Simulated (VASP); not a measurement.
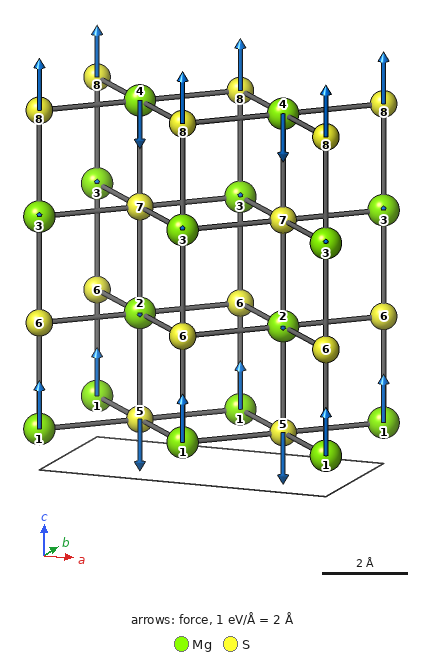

Starting geometry of a slab of composition MgS with the computed forces as blue arrows. The picture is a ball-and-stick view of the 2 × 1 repeat of the cell, outlined in the plane, without the vacuum, seen slightly off an axis.

The run lets the atoms move in a fixed cell.

Method: VASP, Kohn-Sham DFT of a periodic cell, PBE, VASP PAW PBE potentials, recommended.

Input file:
```
ALGO = Normal ; DIPOL = 0.5 0.5 0.500
EDIFF = 1E-7 ; EDIFFG = -0.01
ENCUT = 520 ; GGA = PE
IBRION = 2 ; IDIPOL = 3
ISIF = 2 ; ISMEAR = 0
KPAR = 2 ; LASPH = True
LCHARG = False ; LDIPOL = True
LREAL = False ; LWAVE = False
NELM = 120 ; NSW = 90
PREC = Accurate ; SIGMA = 0.03
```

Run as
```bash
cat potpaw_PBE.64/Mg/POTCAR potpaw_PBE.64/S/POTCAR > POTCAR
mpirun -np 2 vasp_std > vasp.out
```

Question: What follows when this structure is relaxed?

Answer: It isn't relaxed: the largest force vector, on S atoms, is 0.64 eV/Å. The atoms end up moving mostly along the starting forces (cosine between the two patterns 0.88). The energy falls by 0.145 eV per cell of the calculation in 9 geometry steps. The largest force component goes from 0.64 to 0.0091 eV/Å. The largest moves relative to the layer's centre, 0.12 Å, are those of S5 and S8. S5 goes along the normal (−c). By element the largest moves are S 0.12 Å, Mg 0.10 Å. The cell doesn't change. Near-neighbour distances that change, for instance: Mg1–S6 2.595 → 2.517 Å, Mg2–S7 2.595 → 2.660 Å, Mg2–S5 2.595 → 2.624 Å, Mg1–S5 2.595 → 2.605 Å. Bond angles that change, for instance: Mg4–S8–Mg4 180.0° → 170.2°, S8–Mg4–S8 180.0° → 170.2°, S6–Mg2–S6 180.0° → 174.9°.

The PBE relaxation behind this (8 atoms in its input) took 5.9 min on 2 MPI ranks of Intel Xeon Platinum 8259CL (Skylake/Cascade Lake). The host was shared with other jobs, which can slow a run.
